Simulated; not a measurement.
**CH5AsGeN2: vertical energies of changing the electron count from a Python script**

What does it cost to change the electron count of CH5AsGeN2? Wanted for CH5AsGeN2: vertical energies of changing the electron count.

Computed with an electronic-structure code, driven from Python. Level of theory: CAM-B3LYP/def2-SVPD.

## Step 1: The structure

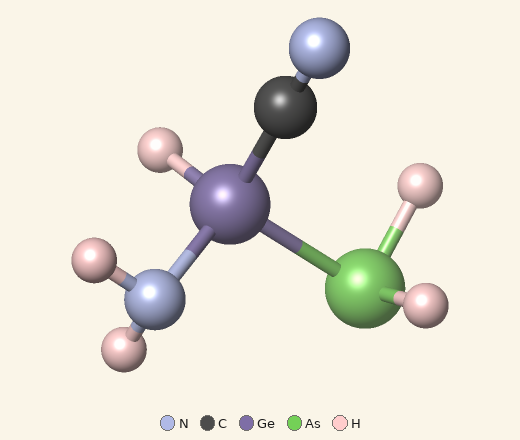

The starting structure, viewed from a chosen angle; nitrogen light blue, carbon dark grey, germanium purple, arsenic green, hydrogen pink.

ch5asgen2.xyz, read by the script:

```xyz
10

N    -0.01870    2.80670   -0.88030
C    -0.08830    1.66720   -0.69260
Ge   -0.20150   -0.19800   -0.38490
N    -1.58880   -0.54740    0.81010
As    1.86700   -0.97730    0.54470
H    -0.47520   -0.92820   -1.72430
H    -1.63360   -1.58480    0.92210
H    -2.47330   -0.25740    0.33650
H     1.90870    0.19760    1.57570
H     2.70390   -0.17820   -0.50700
```

## Step 2: The script

ip_ch5asgen2.py

```python
# -*- coding: utf-8 -*-
'''Removing and adding an electron on CH5AsGeN2 at fixed geometry.'''

import dft as az


def single_point(molecule, charge=0, unpaired=0):
    calc = (
        molecule.calculation()
        .basis(gaussian='def2-SVPD')  # atom-centred Gaussian functions
        .functional('CAM-B3LYP')
    )
    if charge:
        calc = calc.charge(charge)
    if unpaired:
        calc = calc.spin('collinear', total=unpaired)
    return calc.run(threads=1, backend='cpu').report['free_energy_ev']

system = az.Crystal.molecule_from_extxyz('ch5asgen2.xyz')

# total-energy differences at one geometry
parent = single_point(system, 0, 0)
cation = single_point(system, 1, 1)
print(f'E(N)   = {parent:.5f} eV')
print(f'E(N-1) = {cation:.5f} eV  (1 unpaired)')
print(f'vertical ionisation energy {cation - parent:.3f} eV')
anion = single_point(system, -1, 1)
print(f'E(N+1) = {anion:.5f} eV  (1 unpaired)')
print(f'vertical electron affinity {parent - anion:.3f} eV' + ('' if anion < parent else ' (unbound in this basis)'))
print(f'fundamental gap IP - EA = {cation + anion - 2 * parent:.3f} eV')
```

## Step 3: What the engine is handed

The package turns the script's settings into the engine's input (first run):

```yaml
crystal:
  periodic: [false, false, false]
  atoms:
    - { symbol: "N", position_ang: [-0.0187, 2.8067, -0.8803] }
    - { symbol: C, position_ang: [-0.0883, 1.6672, -0.6926] }
    - { symbol: Ge, position_ang: [-0.2015, -0.198, -0.3849] }
    - { symbol: "N", position_ang: [-1.5888, -0.5474, 0.8101] }
    - { symbol: As, position_ang: [1.867, -0.9773, 0.5447] }
    - { symbol: H, position_ang: [-0.4752, -0.9282, -1.7243] }
    - { symbol: H, position_ang: [-1.6336, -1.5848, 0.9221] }
    - { symbol: H, position_ang: [-2.4733, -0.2574, 0.3365] }
    - { symbol: H, position_ang: [1.9087, 0.1976, 1.5757] }
    - { symbol: H, position_ang: [2.7039, -0.1782, -0.507] }
basis:
  gaussian:
    orbitals: def2-SVPD
hamiltonian:
  xc: cam_b3lyp
```

## Step 4: The run

Run with:

```console
$ python ip_ch5asgen2.py
```

What it wrote:

```text
E(N)   = -121445.13779 eV
E(N-1) = -121435.15054 eV  (1 unpaired)
vertical ionisation energy 9.987 eV
E(N+1) = -121444.56512 eV  (1 unpaired)
vertical electron affinity -0.573 eV (unbound in this basis)
fundamental gap IP - EA = 10.560 eV
```

Wall time 2.2 min (1 thread of Arm Neoverse V1, shared host); peak memory 1 GiB.

## Step 5: Inputs of later runs

The engine's inputs for the other runs:

Run 2, against run 1:

```diff
@@ -18,0 +19,4 @@
+magnetization:
+  spin_polarized: true
+  initial_magnetization: 1.0
+total_charge: 1.0
```

Run 3, against run 1:

```diff
@@ -18,0 +19,4 @@
+magnetization:
+  spin_polarized: true
+  initial_magnetization: 1.0
+total_charge: -1.0
```

## Step 6: Run by run

From the records of these 3 runs:

```tsv
run	system	unpaired or total moment	energy (eV)	<S²>	SCF cycles	CPU time (s)
1	CH5AsGeN2	not set	-121445.1378	0.00	18	13
2	CH5AsGeN2, charge +1	1	-121435.1505	0.76	46	53
3	CH5AsGeN2, charge -1	1	-121444.5651	0.75	58	68
```

Totals carry meaning only in balanced differences at one level of theory.

## Step 7: Outcome

| quantity | value |
| --- | --- |
| vertical ionisation energy | 9.987 eV |
| vertical electron affinity | -0.573 eV |
| runs compared | 3 |

In words: The ionisation energy is a difference of two total energies at the neutral geometry. The added electron isn't bound in this basis, so the negative affinity reflects the basis as much as the molecule. At this unrelaxed geometry removing an electron costs 9.99 eV and an added one is unbound in this basis (by 0.57 eV). Caveats:
- The geometry is a force-field or estimated start, not a minimum of this method, and the basis set is short of its limit. All parts are taken at fixed geometry, without zero-point energy. At an unrelaxed start these energies can be a whole eV from those at the minimum, and a small affinity can change sign.
- A negative electron affinity means that the anion is unbound here; its size hangs on the basis and tends to about zero as the basis grows, and so does its part in any gap built on it.
